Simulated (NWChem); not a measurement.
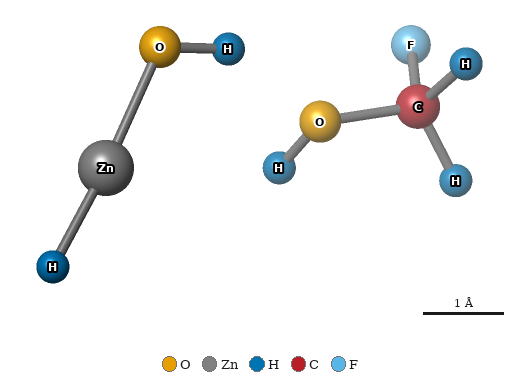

Fig. 1: The structure as given in the input (ball-and-stick view, seen at a tilt). Sticks mark near contacts. Bond lengths as drawn: C–F 1.38 Å, C–H 1.09 to 1.10 Å, C–O 1.37 Å, H–O 0.96 Å, H–Zn 1.51 Å and O–Zn 1.77 Å.

**CH₅FO₂Zn: single-point calculation**

- system: CH₅FO₂Zn
- method: BLYP/pcseg-1, RKS, dispersion D2 (NWChem 7.3.0)

### Log
```
Northwest Computational Chemistry Package (NWChem) 7.3.0
             --------------------------------------------------------

           Job information
           ---------------

    nwchem branch   = 7.3.0
    use scalapack   = T
    input           = geom.nw
    prefix          = geom.
    data base       = ./geom.db
    status          = startup
    nproc           =        1

           Memory information
           ------------------

    heap     =     72089600 doubles =      550.0 Mbytes
    stack    =     72089597 doubles =      550.0 Mbytes
    global   =    144179200 doubles =     1100.0 Mbytes (distinct from heap & stack)
    total    =    288358397 doubles =     2200.0 Mbytes
    verify   = yes
    hardfail = no

           Directory information
           ---------------------

  0 permanent = .
  0 scratch   = .

                                NWChem Input Module
                                -------------------

 Scaling coordinates for geometry "geometry" by  1.889725989
 (inverse scale =  0.529177249)

                             Geometry "geometry" -> ""
                             -------------------------

 Output coordinates in angstroms (scale by  1.889725989 to convert to a.u.)

  No.       Tag          Charge          X              Y              Z
 ---- ---------------- ---------- -------------- -------------- --------------
    1 O                    8.0000     0.36932000    -0.96125000     0.55110000
    2 Zn                  30.0000     0.05893000     0.60835000    -0.21600000
    3 H                    1.0000    -0.31908000    -1.62535000     0.50370000
    4 H                    1.0000    -0.10917000     1.97825000    -0.83880000
    5 O                    8.0000    -1.56666000    -2.89727000    -1.01086000
    6 C                    6.0000    -2.43155000    -3.95482000    -0.91391000
    7 F                    9.0000    -1.80776000    -5.13952000    -1.25249000
    8 H                    1.0000    -1.37707000    -2.72613000    -1.93810000
    9 H                    1.0000    -3.29664000    -3.86188000    -1.58086000
   10 H                    1.0000    -2.74117000    -4.02768000     0.12971000

      Atomic Mass
      -----------

      O                 15.994910
      Zn                63.929100
      H                  1.007825
      C                 12.000000
      F                 18.998400

 Effective nuclear repulsion energy (a.u.)     291.0092013714

            Nuclear Dipole moment (a.u.)
            ----------------------------
        X                 Y               Z
 ---------------- ---------------- ----------------
   -87.8969949822  -175.4894984158   -57.8979917559

            XYZ format geometry
            -------------------
    10
 geometry
 O                     0.36932000    -0.96125000     0.55110000
 Zn                    0.05893000     0.60835000    -0.21600000
 H                    -0.31908000    -1.62535000     0.50370000
 H                    -0.10917000     1.97825000    -0.83880000
 O                    -1.56666000    -2.89727000    -1.01086000
 C                    -2.43155000    -3.95482000    -0.91391000
 F                    -1.80776000    -5.13952000    -1.25249000
 H                    -1.37707000    -2.72613000    -1.93810000
 H                    -3.29664000    -3.86188000    -1.58086000
 H                    -2.74117000    -4.02768000     0.12971000

 ==============================================================================
                                internuclear distances
 ------------------------------------------------------------------------------
       center one      |      center two      | atomic units |  angstroms
 ------------------------------------------------------------------------------
    2 Zn               |   1 O                |     3.35309  |     1.77438
    3 H                |   1 O                |     1.80977  |     0.95769
    4 H                |   2 Zn               |     2.86140  |     1.51419
    6 C                |   5 O                |     2.58820  |     1.36962
    7 F                |   6 C                |     2.60978  |     1.38104
    8 H                |   5 O                |     1.81749  |     0.96177
    9 H                |   6 C                |     2.07168  |     1.09629
   10 H                |   6 C                |     2.06172  |     1.09102
 ------------------------------------------------------------------------------
                         number of included internuclear distances:          8
 ==============================================================================

 ==============================================================================
                                 internuclear angles
 ------------------------------------------------------------------------------
        center 1       |       center 2       |       center 3       |  degrees
 ------------------------------------------------------------------------------
    2 Zn               |   1 O                |   3 H                |   117.79
    1 O                |   2 Zn               |   4 H                |   175.98
    6 C                |   5 O                |   8 H                |   109.28
    5 O                |   6 C                |   7 F                |   111.09
    5 O                |   6 C                |   9 H                |   112.94
    5 O                |   6 C                |  10 H                |   107.37
    7 F                |   6 C                |   9 H                |   106.26
    7 F                |   6 C                |  10 H                |   107.78
    9 H                |   6 C                |  10 H                |   111.33
 ------------------------------------------------------------------------------
                            number of included internuclear angles:          9
 ==============================================================================

 Summary of "ao basis" -> "" (spherical)
 ------------------------------------------------------------------------------
       Tag                 Description            Shells   Functions and Types
 ---------------- ------------------------------  ------  ---------------------
 *                          pcseg-1                   on all atoms

                                 NWChem DFT Module
                                 -----------------

                      Basis "ao basis" -> "ao basis" (spherical)
                      -----
  [basis functions not shown]

 Summary of "ao basis" -> "ao basis" (spherical)
 ------------------------------------------------------------------------------
       Tag                 Description            Shells   Functions and Types
 ---------------- ------------------------------  ------  ---------------------
 O                          pcseg-1                  6       14   3s2p1d
 Zn                         pcseg-1                 11       31   5s3p2d1f
 H                          pcseg-1                  3        5   2s1p
 C                          pcseg-1                  6       14   3s2p1d
 F                          pcseg-1                  6       14   3s2p1d

  Caching 1-el integrals
   Time after variat. SCF:      0.8

     ---------------------------------------------
      Total Density - Mulliken Population Analysis
     ---------------------------------------------

    Atom       Charge   Shell Charges
 -----------   ------   -------------------------------------------------------
    1 O    8     9.11   2.00  0.94  0.86  3.26  2.04  0.00
    2 Zn  30    29.14   2.00  2.00  2.00  0.58  0.36  6.00  5.99  0.23  8.98  1.01  0.00
    3 H    1     0.64   0.55  0.04  0.05
    4 H    1     1.12   0.63  0.48  0.00
    5 O    8     8.68   2.00  0.92  0.84  3.10  1.81  0.01
    6 C    6     5.31   2.00  0.73  0.37  1.60  0.53  0.09
    7 F    9     9.52   2.00  0.96  0.97  3.56  2.02  0.01
    8 H    1     0.64   0.55  0.05  0.05
    9 H    1     0.92   0.74  0.16  0.02
   10 H    1     0.91   0.75  0.15  0.02
   Time prior to 1st pass:      0.8

           Memory utilization after 1st SCF pass:
           Heap Space remaining (MW):       35.42            35415656
          Stack Space remaining (MW):       72.09            72088764

   convergence    iter        energy       DeltaE   RMS-Dens  Diis-err    time
 ---------------- ----- ----------------- --------- --------- ---------  ------
 d= 0,ls=0.0,diis     1  -2070.4033279078 -2.36D+03  2.62D-02  1.58D+00     3.2
 d= 0,ls=0.0,diis     2  -2069.2640993354  1.14D+00  2.14D-02  1.17D+01     5.3
 d= 0,ls=0.0,diis     3  -2070.5422066771 -1.28D+00  4.34D-03  4.39D-01     7.4
 d= 0,ls=0.0,diis     4  -2070.5729070053 -3.07D-02  1.45D-03  1.33D-01     9.6
 d= 0,ls=0.0,diis     5  -2070.5839001879 -1.10D-02  3.40D-04  3.82D-03    11.9
  Resetting Diis
 d= 0,ls=0.0,diis     6  -2070.5842040415 -3.04D-04  1.15D-04  5.01D-04    14.3
 d= 0,ls=0.0,diis     7  -2070.5842487735 -4.47D-05  1.12D-04  5.17D-05    16.7
 d= 0,ls=0.0,diis     8  -2070.5842290543  1.97D-05  7.53D-05  2.64D-04    19.1
 d= 0,ls=0.0,diis     9  -2070.5842536105 -2.46D-05  8.65D-06  2.81D-06    21.5
 d= 0,ls=0.0,diis    10  -2070.5842538195 -2.09D-07  2.95D-06  2.42D-07    23.8
 d= 0,ls=0.0,diis    11  -2070.5842538445 -2.50D-08  5.42D-07  9.93D-09    26.1
 d= 0,ls=0.0,diis    12  -2070.5842538453 -8.05D-10  1.17D-07  6.72D-10    28.5

         Total DFT energy =    -2070.584253845256
      One electron energy =    -3462.870610164510
           Coulomb energy =     1207.384949621974
    Exchange-Corr. energy =     -106.103013768083
 Nuclear repulsion energy =      291.009201371353

    Dispersion correction =       -0.004780905990

 Numeric. integr. density =       66.000006922640

     Total iterative time =     27.7s

     ---------------------------------------------
      Total Density - Mulliken Population Analysis
     ---------------------------------------------

    Atom       Charge   Shell Charges
 -----------   ------   -------------------------------------------------------
    1 O    8     8.60   1.99  0.90  0.86  2.94  1.89  0.01
    2 Zn  30    29.45   2.00  2.00  2.00  0.81  0.19  6.00  6.00  0.50  8.84  1.11  0.00
    3 H    1     0.78   0.69  0.04  0.05
    4 H    1     1.19   0.71  0.47  0.01
    5 O    8     8.39   1.99  0.91  0.85  2.98  1.64  0.02
    6 C    6     5.61   1.99  0.76  0.25  2.03  0.47  0.10
    7 F    9     9.32   2.00  0.95  0.98  3.43  1.94  0.01
    8 H    1     0.79   0.69  0.05  0.05
    9 H    1     0.95   0.79  0.14  0.02
   10 H    1     0.93   0.79  0.12  0.02

     -------------------------------------------
      Total Density - Lowdin Population Analysis
     -------------------------------------------

    Atom       Charge   Shell Charges
 -----------   ------   -------------------------------------------------------
    1 O    8     8.43   1.99  0.83  0.71  2.80  2.09  0.02
    2 Zn  30    29.51   2.00  2.00  1.93  0.65  0.34  5.99  5.87  0.72  8.65  1.36  0.00
    3 H    1     0.90   0.57  0.18  0.15
    4 H    1     1.19   0.64  0.53  0.02
    5 O    8     8.16   1.99  0.82  0.66  2.83  1.83  0.04
    6 C    6     5.85   1.98  0.54  0.35  1.84  0.91  0.23
    7 F    9     9.16   1.99  0.93  0.83  3.32  2.07  0.02
    8 H    1     0.86   0.57  0.15  0.14
    9 H    1     0.98   0.69  0.24  0.05
   10 H    1     0.96   0.69  0.23  0.05

 Task  times  cpu:       28.5s     wall:       28.5s
 Total times  cpu:       28.5s     wall:       28.5s
```

This output came from the following input.

### The input
```
START geom
memory 2200 mb

GEOMETRY noautosym nocenter noautoz
  O     0.369320   -0.961250    0.551100
  Zn    0.058930    0.608350   -0.216000
  H    -0.319080   -1.625350    0.503700
  H    -0.109170    1.978250   -0.838800
  O    -1.566660   -2.897270   -1.010860
  C    -2.431550   -3.954820   -0.913910
  F    -1.807760   -5.139520   -1.252490
  H    -1.377070   -2.726130   -1.938100
  H    -3.296640   -3.861880   -1.580860
  H    -2.741170   -4.027680    0.129710
END

BASIS "ao basis" spherical bse
  * library pcseg-1
END

DFT
  xc becke88 lyp
  disp vdw 2
  grid fine
  convergence energy 1e-08
  maxiter 100
  mulliken
  print low
END

TASK dft energy
```

Command:
```bash
nwchem geom.nw > geom.out
```

### Results in brief

- outcome: converged
- total energy: −2070.584254 hartree
- dispersion energy: −0.004781 hartree
- hardware: 1 thread of Intel Xeon (Sapphire Rapids), 16 GiB of memory available, shared host
- wall time: 29 s
- peak memory: 0.12 GiB
